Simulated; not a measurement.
# SnGe3O8: the cell at several levels of theory, part 3 of 3

The system is SnGe3O8 in the tetragonal host structure, a generated structure that needn't be the ground state.

Plane waves.

### 4 Relaxing with PBEsol

Start: the result of step 2.

Contents of input.yaml:

```yaml
crystal:
  lattice:
    - [3.7680232758, 0.0, 0.0]
    - [0.0, 5.9819130809, 0.0]
    - [0.0, 0.0, 6.5254731184]
  atoms:
    - { symbol: Ge, position: [0.5, 0.2531589155, 0.5746760028] }
    - { symbol: Sn, position: [0.0, 0.0, -0.0621794495] }
    - { symbol: O, position: [0.5, 0.0, 0.419269866] }
    - { symbol: O, position: [0.0, 0.2768960811, 0.0946059786] }
    - { symbol: O, position: [0.0, 0.2596206396, 0.6729682495] }
    - { symbol: O, position: [0.5, 0.0, 0.8111777574] }
    - { symbol: Ge, position: [0.5, 0.7468410845, 0.5746760028] }
    - { symbol: Ge, position: [0.0, 0.5, -0.0871019378] }
    - { symbol: O, position: [0.5, 0.5, 0.4167288704] }
    - { symbol: O, position: [0.0, 0.7231039189, 0.0946059786] }
    - { symbol: O, position: [0.0, 0.7403793604, 0.6729682495] }
    - { symbol: O, position: [0.5, 0.5, 0.8176044318] }
kpoints:
  mp_grid: { grid: [6, 4, 4] }
hamiltonian:
  xc: pbesol
scf:
  occupations: { method: fermi_dirac, width: 0.02 }
relax:
  f_tol: 0.005
  cell: {}
```

The log of the run:

```text
Engine: dft, x86_64-unknown-linux-gnu
Pseudopotentials: kind: paw
Pseudopotential: Ge, paw, valence charge 14, recommended cutoff 420 eV (normal), Ge.paw
Pseudopotential: Sn, paw, valence charge 14, recommended cutoff 420 eV (normal), Sn.paw
Pseudopotential: O, paw, valence charge 6, recommended cutoff 420 eV (normal), O.paw
Functional definition: PBEsol
  exchange = pbesol_x
  correlation = pbesol_c
Crystal: 12 atoms, lattice volume = 147.084 Å³
Basis set: ecut = 420 eV, 2871 PW (Γ), exchange–correlation on 54×80×90 points (8 copies of the dense FFT grid, shifted against one another)
Bands: 64, of which v1, the nominal top of the filled ones, is band 52 counted from 1 (51 counted from 0)
Symmetry: 4 space group operations
Space group: Pmm2 (ITA 25), of the structure as read, at distance tolerance 5.3e-5 Å
k-points: 36 of 96 (time reversal used)
Non-local potential: Ge, projectors of the file, l = 0: 2, l = 1: 2, l = 2: 3, l = 3: 1
Non-local potential: Sn, projectors of the file, l = 0: 2, l = 1: 2, l = 2: 2, l = 3: 2
Non-local potential: O, projectors of the file, l = 0: 2, l = 1: 2, l = 2: 1
PAW form: soft (Blöchl's): semilocal exchange-correlation on the pseudo side does not see the compensation charge
PAW frozen core: Ge, regenerated for the run's functional, and the local potential with it (the file was generated under x = pbe(κ = 0.804, μ = 0.2195149727645171), c = pbe(β = 0.06672455060314922))
PAW frozen core: Sn, regenerated for the run's functional, and the local potential with it (the file was generated under x = pbe(κ = 0.804, μ = 0.2195149727645171), c = pbe(β = 0.06672455060314922))
PAW frozen core: O, regenerated for the run's functional, and the local potential with it (the file was generated under x = pbe(κ = 0.804, μ = 0.2195149727645171), c = pbe(β = 0.06672455060314922))
PAW one-centre angular grid: Ge, 590 points (default); XC on 64 Gauss nodes
PAW one-centre angular grid: Sn, 590 points (default); XC on 64 Gauss nodes
PAW one-centre angular grid: O, 110 points (default); XC on 64 Gauss nodes
Initial density: superposition of atomic densities (neutral atoms: chi_scale 0, normalization atom), corrected by the library's trained network
Initial wavefunctions: pseudopotential atomic-orbital guess
Functional: x = pbesol(κ = 0.804, μ = 0.12345679012345678), c = pbesol(β = 0.046)
SCF iter   1: F=—  HF=-23194.842873 eV  |F-HF|=—  |Δ(HF+E_count)|=         —  Δρ=1.44e-2  dr2=2.32e-1  ethr=1.77e-3  ⟨swp⟩=6.5  Hψ=9213  notcnv=0  defer=21
preconditioner: auto → Resta (q_TF=auto, 2.575 Å⁻¹)  ε∞=3.4  [insulator: Δε(μ)=1.868 eV  Ē_g=20.325 eV  σ=0.020 eV  W_gap=1.00  n_scr=42 (ndim 8)  ℏωp=31.2 eV  f_vac=0.151  D(μ)=0.00/eV (n_scr^D=0)  ε∞_Penn≈3.4]
SCF iter   2: F=—  HF=-23194.775093 eV  |F-HF|=—  |Δ(HF+E_count)|=   6.78e-2  Δρ=2.31e-3  dr2=3.89e-3  ethr=2.23e-4  ⟨swp⟩=2.0  Hψ=3610  notcnv=0  defer=263
SCF iter   3: F=—  HF=-23194.774881 eV  |F-HF|=—  |Δ(HF+E_count)|=   2.12e-4  Δρ=1.04e-3  dr2=1.06e-3  ethr=3.74e-6  ⟨swp⟩=2.0  Hψ=4082  notcnv=0  defer=263
SCF iter   4: F=—  HF=-23194.775175 eV  |F-HF|=—  |Δ(HF+E_count)|=   2.94e-4  Δρ=5.90e-4  dr2=3.83e-4  ethr=1.02e-6  ⟨swp⟩=2.3  Hψ=2974  notcnv=0  defer=263
SCF iter   5: F=—  HF=-23194.775312 eV  |F-HF|=—  |Δ(HF+E_count)|=   1.36e-4  Δρ=1.91e-4  dr2=5.40e-5  ethr=3.68e-7  ⟨swp⟩=2.0  Hψ=3076  notcnv=0  defer=263
SCF iter   6: F=—  HF=-23194.775187 eV  |F-HF|=—  |Δ(HF+E_count)|=   1.25e-4  Δρ=5.51e-5  dr2=4.64e-6  ethr=5.20e-8  ⟨swp⟩=2.0  Hψ=3858  notcnv=0  defer=263
SCF iter   7: F=—  HF=-23194.775190 eV  |F-HF|=—  |Δ(HF+E_count)|=   2.48e-6  Δρ=2.07e-5  dr2=6.35e-7  ethr=4.46e-9  ⟨swp⟩=2.0  Hψ=2859  notcnv=0  defer=263
SCF iter   8: F=—  HF=-23194.775190 eV  |F-HF|=—  |Δ(HF+E_count)|=   4.59e-7  Δρ=1.33e-5  dr2=2.49e-7  ethr=9.62e-11  ⟨swp⟩=5.4  Hψ=8333  notcnv=0
SCF iter   9: F=-23194.775190 eV  HF=-23194.775190 eV  |F-HF|=1.49e-8  |Δ(HF+E_count)|=   8.13e-9  Δρ=3.72e-6  dr2=1.98e-8  ethr=9.62e-11  ⟨swp⟩=5.0  Hψ=7658  notcnv=0
SCF 1 converged in 9 iterations: F = -23194.775190 eV  dr2 = 1.98e-8
relax step   1: F+E_penalty+E_count = -23194.77519007 eV  Δ(F+E_penalty+E_count) = +0.000e0 eV  max|allowed force component| = 3.029e-1 eV/Å  Δτ_max = 0.0000 Å  P = -5.246 GPa  Ω = 147.084 Å³  (9 SCF iters, dr2 threshold 1.00e-7 eV, accepted)
[... from here on, the SCF cycles and remarks between the steps are left out ...]
relax step   2: F+E_penalty+E_count = -23194.89458992 eV  Δ(F+E_penalty+E_count) = -1.194e-1 eV  max|allowed force component| = 2.941e-1 eV/Å  Δτ_max = 0.0754 Å  P = -1.268 GPa  Ω = 139.534 Å³  energy of the carried Pulay correction = +3.724e-2 eV  (8 SCF iters, dr2 threshold 1.20e-6 eV, accepted)
relax step   3: F+E_penalty+E_count = -23194.92547090 eV  Δ(F+E_penalty+E_count) = -3.088e-2 eV  max|allowed force component| = 2.108e-1 eV/Å  Δτ_max = 0.0315 Å  P = +0.690 GPa  Ω = 136.102 Å³  energy of the carried Pulay correction = +5.482e-2 eV  (7 SCF iters, dr2 threshold 1.20e-6 eV, accepted)
relax step   4: F+E_penalty+E_count = -23194.93058406 eV  Δ(F+E_penalty+E_count) = -5.113e-3 eV  max|allowed force component| = 1.172e-1 eV/Å  Δτ_max = 0.0145 Å  P = +0.324 GPa  Ω = 135.727 Å³  energy of the carried Pulay correction = +5.677e-2 eV  (6 SCF iters, dr2 threshold 1.20e-6 eV, accepted)
relax step   5: F+E_penalty+E_count = -23194.93492362 eV  Δ(F+E_penalty+E_count) = -4.340e-3 eV  max|allowed force component| = 6.798e-2 eV/Å  Δτ_max = 0.0169 Å  P = -0.064 GPa  Ω = 135.248 Å³  energy of the carried Pulay correction = +5.926e-2 eV  (6 SCF iters, dr2 threshold 9.03e-7 eV, accepted)
relax step   6: F+E_penalty+E_count = -23194.93822220 eV  Δ(F+E_penalty+E_count) = -3.299e-3 eV  max|allowed force component| = 1.023e-1 eV/Å  Δτ_max = 0.0132 Å  P = -0.097 GPa  Ω = 134.636 Å³  energy of the carried Pulay correction = +6.247e-2 eV  (7 SCF iters, dr2 threshold 2.89e-7 eV, accepted)
relax step   7: F+E_penalty+E_count = -23194.93887697 eV  Δ(F+E_penalty+E_count) = -6.548e-4 eV  max|allowed force component| = 3.084e-2 eV/Å  Δτ_max = 0.0033 Å  P = +0.039 GPa  Ω = 134.618 Å³  energy of the carried Pulay correction = +6.256e-2 eV  (5 SCF iters, dr2 threshold 6.54e-7 eV, accepted)
relax step   8: F+E_penalty+E_count = -23194.93830549 eV  Δ(F+E_penalty+E_count) = +5.715e-4 eV  max|allowed force component| = 8.505e-3 eV/Å  Δτ_max = 0.0023 Å  P = +0.007 GPa  Ω = 134.733 Å³  energy of the carried Pulay correction = +6.196e-2 eV  (5 SCF iters, dr2 threshold 5.95e-8 eV, accepted)
relax step   9: F+E_penalty+E_count = -23194.93836561 eV  Δ(F+E_penalty+E_count) = -6.012e-5 eV  max|allowed force component| = 4.515e-3 eV/Å  Δτ_max = 0.0008 Å  P = -0.006 GPa  Ω = 134.723 Å³  energy of the carried Pulay correction = +6.201e-2 eV  (6 SCF iters, dr2 threshold 4.52e-9 eV, accepted)
relax step  10: F+E_penalty+E_count = -23194.90306133 eV  Δ(F+E_penalty+E_count) = +3.530e-2 eV  max|allowed force component| = 4.838e-3 eV/Å  Δτ_max = 0.0000 Å  P = -0.464 GPa  Ω = 134.723 Å³  stress off target by 6.26e-1 GPa  SCF on the basis re-selected at this cell (its energy is not comparable with the rows above)  (8 SCF iters)
relax step  11: F+E_penalty+E_count = -23194.92513521 eV  Δ(F+E_penalty+E_count) = -2.207e-2 eV  max|allowed force component| = 7.452e-2 eV/Å  Δτ_max = 0.0640 Å  P = +0.413 GPa  Ω = 131.082 Å³  energy of the carried Pulay correction = +1.856e-2 eV  (7 SCF iters, dr2 threshold 9.79e-7 eV, accepted)
relax step  12: F+E_penalty+E_count = -23194.92057494 eV  Δ(F+E_penalty+E_count) = +4.560e-3 eV  max|allowed force component| = 3.127e-2 eV/Å  Δτ_max = 0.0211 Å  P = -0.058 GPa  Ω = 132.351 Å³  energy of the carried Pulay correction = +1.226e-2 eV  (7 SCF iters, dr2 threshold 9.46e-7 eV, accepted)
relax step  13: F+E_penalty+E_count = -23194.92111766 eV  Δ(F+E_penalty+E_count) = -5.427e-4 eV  max|allowed force component| = 9.461e-3 eV/Å  Δτ_max = 0.0018 Å  P = -0.008 GPa  Ω = 132.262 Å³  energy of the carried Pulay correction = +1.272e-2 eV  (6 SCF iters, dr2 threshold 6.11e-8 eV, accepted)
relax step  14: F+E_penalty+E_count = -23194.92168835 eV  Δ(F+E_penalty+E_count) = -5.707e-4 eV  max|allowed force component| = 6.887e-3 eV/Å  Δτ_max = 0.0023 Å  P = +0.011 GPa  Ω = 132.158 Å³  energy of the carried Pulay correction = +1.326e-2 eV  (6 SCF iters, dr2 threshold 5.59e-9 eV, accepted)
relax step  15: F+E_penalty+E_count = -23194.92167647 eV  Δ(F+E_penalty+E_count) = +1.188e-5 eV  max|allowed force component| = 1.368e-2 eV/Å  Δτ_max = 0.0018 Å  P = -0.008 GPa  Ω = 132.161 Å³  energy of the carried Pulay correction = +1.325e-2 eV  (6 SCF iters, dr2 threshold 2.96e-9 eV, rejected (line search))
relax step  16: F+E_penalty+E_count = -23194.92166224 eV  Δ(F+E_penalty+E_count) = +2.612e-5 eV  max|allowed force component| = 1.163e-3 eV/Å  Δτ_max = 0.0009 Å  P = +0.002 GPa  Ω = 132.165 Å³  energy of the carried Pulay correction = +1.323e-2 eV  (7 SCF iters, accepted)
relax step  17: F+E_penalty+E_count = -23194.91007663 eV  Δ(F+E_penalty+E_count) = +1.159e-2 eV  max|allowed force component| = 2.431e-3 eV/Å  Δτ_max = 0.0000 Å  P = -0.088 GPa  Ω = 132.165 Å³  stress off target by 1.92e-1 GPa  SCF on the basis re-selected at this cell (its energy is not comparable with the rows above)  (6 SCF iters)
relax step  18: F+E_penalty+E_count = -23194.91430692 eV  Δ(F+E_penalty+E_count) = -4.230e-3 eV  max|allowed force component| = 7.768e-3 eV/Å  Δτ_max = 0.0140 Å  P = -0.029 GPa  Ω = 131.462 Å³  energy of the carried Pulay correction = +3.767e-3 eV  (7 SCF iters, dr2 threshold 9.17e-8 eV, accepted)
relax step  19: F+E_penalty+E_count = -23194.91417765 eV  Δ(F+E_penalty+E_count) = +1.293e-4 eV  max|allowed force component| = 4.731e-3 eV/Å  Δτ_max = 0.0013 Å  P = +0.027 GPa  Ω = 131.487 Å³  energy of the carried Pulay correction = +3.630e-3 eV  (6 SCF iters, dr2 threshold 3.77e-9 eV, accepted)
relax step  20: F+E_penalty+E_count = -23194.91051256 eV  Δ(F+E_penalty+E_count) = +3.665e-3 eV  max|allowed force component| = 4.931e-3 eV/Å  Δτ_max = 0.0000 Å  P = +0.010 GPa  Ω = 131.487 Å³  stress off target by 4.56e-2 GPa  SCF on the basis re-selected at this cell (its energy is not comparable with the rows above)  (5 SCF iters)
basis re-selected at this cell: Δ(F+E_penalty+E_count) = +3.665e-3 eV, ΔP = -0.017 GPa vs the last step (what re-selecting the basis moved, of the pressure what is left beyond the Pulay correction that the steps carried, after the strain that the cell walked since its last selection, with what the two solves' SCF thresholds leave and, on support functions, any second-order correction that the steps lacked; it is no measure of the basis error at this ecutwfc). This SCF's stress stands 4.56e-2 GPa from its target on what of the cell is left free (relax.cell.stress_tol is 5.00e-2 GPa) and its largest allowed force component is 4.93e-3 eV/Å (relax.f_tol is 5.00e-3 eV/Å): within both
SCF converged after 5 iterations
Free energy (F): -23194.910513 eV
Harris-Foulkes:  -23194.910513 eV  (|F-HF|=3.86e-10)
Internal energy: -23194.910513 eV  (E = F + TS)
E sigma→0 (E₀):  -23194.910513 eV
Fermi energy:    9.053519 eV
--- Per-component energies (eV) ---
  E_band       = -505.556342
  E_kinetic    = 1926.584388
  E_local      = -10940.112444  (includes V_loc(G=0)·N_el)
  E_nonlocal   = 1638.231305
  E_hartree    = 4765.069106
  E_xc         = -1181.368231
  E_vxc        = -1033.674982  (∫ρ·V_xc dr)
  E_paw        = -11250.319735  (= ΣΔE_a)
  E_vpaw       = -1626.743140  (= ΣTr[D̂ρ^β])
  E_aug_tail   = 0.020161  (compensation charges beyond the density's cutoff)
  E_ewald      = -8156.336015
  E_core_change = 3.320952  (= ΣΔE_core)
  E_smearing   = -0.000000  (= −TS)
  E_closure    = -0.000000  (closes the sum)
  Σ components = -23194.910513   (vs F -23194.910513, Δ=0.00e0)
--- Forces (eV/Å), atoms counted from 1 ---
  atom   1  Ge     0.00000000    -0.00240004     0.00131147
  atom   2  Sn    -0.00000000    -0.00000000    -0.00042707
  atom   3  O      0.00000000     0.00000000    -0.00078579
  atom   4  O      0.00000000     0.00242541     0.00270056
  atom   5  O      0.00000000     0.00005573    -0.00177796
  atom   6  O     -0.00000000     0.00000000     0.00055811
  atom   7  Ge     0.00000000     0.00240004     0.00131147
  atom   8  Ge    -0.00000000    -0.00000000     0.00095400
  atom   9  O     -0.00000000     0.00000000    -0.00493136
  atom  10  O     -0.00000000    -0.00242541     0.00270056
  atom  11  O      0.00000000    -0.00005573    -0.00177796
  atom  12  O      0.00000000     0.00000000     0.00016557
  max |Σ_I F_I| component: 1.59e-6 eV/Å
--- Stress (GPa, compression-positive) ---
        0.013276       0.000000       0.000000
        0.000000       0.045574       0.000000
        0.000000       0.000000      -0.029576
  P = ⅓ Tr σ = 0.0098 GPa (0.098 kbar)
--- Band table (eV; the first three rows and the last of 36) ---
  k-point 0: bands = ["-15.9866", "-15.9584", "-15.8470", "-15.7587", "-15.7583", "-15.7541", "-15.7457", "-15.6530", "-15.6393", "-15.6123", "-15.5881", "-15.5807", "-15.3737", "-15.3327", "-15.3323", "-12.6772", "-12.2897", "-12.0677", "-11.9166", "-11.8147", "-11.7333", "-9.7467", "-9.7351", "-9.3765", "-8.7676", "-8.2467", "-7.7328", "-7.6447", "0.3903", "1.0268", "1.3855", "1.5552", "2.6859", "3.1202", "3.3687", "3.6810", "4.0361", "4.2557", "4.8227", "5.3494", "5.3628", "5.8686", "5.8880", "6.5118", "6.6602", "7.0427", "7.1918", "7.3279", "7.4266", "7.6095", "7.8970", "7.9568", "9.9166", "12.1041", "12.1364", "12.6547", "14.8961", "15.7896", "16.9067", "17.7115", "17.8122", "17.9742", "18.5016", "19.3640"]
[... 3 lines left out ...]
--- Relaxed structure (17 steps of the walk, 16 accepted, 3 SCFs on fresh bases) ---
  F+E_penalty+E_count = -23194.91051256 eV   max|allowed force component| = 4.931e-3 eV/Å   (the final SCF, on the basis selected at the relaxed cell)
  cell:  # Å, volume = 131.4866 Å³
    - [3.7053442371522993, 0.0, 0.0]
    - [0.0, 5.971218961152427, 0.0]
    - [0.0, 0.0, 5.942783235978191]
  atoms:
    - { symbol: Ge, position: [0.4999999999999999, 0.2528965636926884, 0.5589965223664723] }
    - { symbol: Sn, position: [-1.4055930548731613e-34, -2.265584098729461e-21, -0.0408122621425203] }
    - { symbol: O, position: [0.4999999999999999, -2.265584098729461e-21, 0.3882193576187461] }
    - { symbol: O, position: [4.759849208547749e-34, 0.2781173800410533, 0.12341457089427803] }
    - { symbol: O, position: [-1.4055930548731613e-34, 0.25966182788420533, 0.6669075012086275] }
    - { symbol: O, position: [0.4999999999999999, -2.265584098729461e-21, 0.8133552522523081] }
    - { symbol: Ge, position: [0.4999999999999999, 0.7471034363073114, 0.5589965223664723] }
    - { symbol: Ge, position: [-1.4055930548731613e-34, 0.49999999999999994, -0.07492478710228116] }
    - { symbol: O, position: [0.4999999999999999, 0.49999999999999994, 0.39120336093174946] }
    - { symbol: O, position: [4.759849208547749e-34, 0.7218826199589468, 0.12341457089427803] }
    - { symbol: O, position: [-9.583589010498824e-35, 0.7403381721157946, 0.6669075012086275] }
    - { symbol: O, position: [0.4999999999999999, 0.49999999999999994, 0.8243218896032416] }
```

Run time: 4.5 min. Hardware: 1 × NVIDIA H100 80GB HBM3 with 2 threads of AMD EPYC 7R13 (Zen 3), shared host; peak host memory 1.2 GiB.

Ionic steps:

| step | energy change (meV/atom) | largest force (eV/Å) | pressure (GPa) | volume (Å³/atom) |
| --- | --- | --- | --- | --- |
| 1 | 0.0 | 0.3029 | -5.25 | 12.257 |
| 2 | -9.9 | 0.2941 | -1.27 | 11.628 |
| 3 | -12.5 | 0.2108 | 0.69 | 11.342 |
| 4 | -12.9 | 0.1172 | 0.32 | 11.311 |
| 5 | -13.3 | 0.0680 | -0.06 | 11.271 |
| 6 | -13.6 | 0.1023 | -0.10 | 11.220 |
| 7 | -13.6 | 0.0308 | 0.04 | 11.218 |
| 8 | -13.6 | 0.0085 | 0.01 | 11.228 |
| 9 | -13.6 | 0.0045 | -0.01 | 11.227 |
| 10 | -10.7 | 0.0048 | -0.46 | 11.227 |
| 11 | -12.5 | 0.0745 | 0.41 | 10.923 |
| 12 | -12.1 | 0.0313 | -0.06 | 11.029 |
| 13 | -12.2 | 0.0095 | -0.01 | 11.022 |
| 14 | -12.2 | 0.0069 | 0.01 | 11.013 |
| 15* | -12.2 | 0.0137 | -0.01 | 11.013 |
| 16 | -12.2 | 0.0012 | 0.00 | 11.014 |
| 17 | -11.2 | 0.0024 | -0.09 | 11.014 |
| 18 | -11.6 | 0.0078 | -0.03 | 10.955 |
| 19 | -11.6 | 0.0047 | 0.03 | 10.957 |
| 20 | -11.3 | 0.0049 | 0.01 | 10.957 |

A star marks a trial step that the optimiser took back.

Steps 10, 17, 20 solve the same cell on a plane-wave basis chosen anew, so the energy can jump there without a move.

The table lists every geometry solved, with passes on a fresh basis, whose energies don't compare exactly with the rows above.

Edges and angles are those of the input's own cell, so that the axes keep their names.

|  | before | after | change |
| --- | --- | --- | --- |
| a (Å) | 3.768 | 3.705 | -1.66 % |
| b (Å) | 5.982 | 5.971 | -0.18 % |
| c (Å) | 6.525 | 5.943 | -8.93 % |
| α (°) | 90.000 | 90.000 | +0.00 % |
| β (°) | 90.000 | 90.000 | +0.00 % |
| γ (°) | 90.000 | 90.000 | +0.00 % |
| volume (Å³/atom) | 12.257 | 10.957 | -10.60 % |
| shortest distance (Å) | 1.785 | 1.773 | -0.67 % |
| space group | Pmm2 | Pmm2 | same |

### 5 All levels compared

This closing draws on all 3 parts.

| level | a (Å) | b (Å) | c (Å) | volume (Å³/atom) | space group | SCF geometries |
| --- | --- | --- | --- | --- | --- | --- |
| PBE | 3.768 | 5.982 | 6.525 | 12.257 | Pmm2 | 54 |
| r2SCAN | 3.641 | 6.006 | 5.922 | 10.791 | Pmm2 | 15 |
| PBEsol | 3.705 | 5.971 | 5.943 | 10.957 | Pmm2 | 20 |

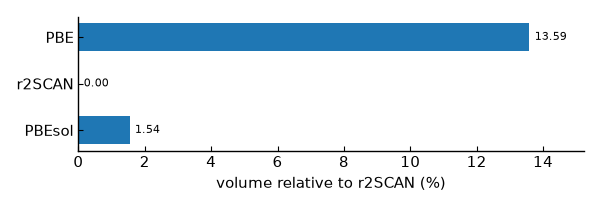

Relaxed volume of each level against r2SCAN.

From the start to the first minimum the volume moved by +74.8 %. r2SCAN gives the smallest cell and PBE the largest; they differ by 13.6 % in volume, a mean of 4.3 % in length. The meshes differ: PBE 8×4×6, r2SCAN 6×4×4, PBEsol 6×4×4.
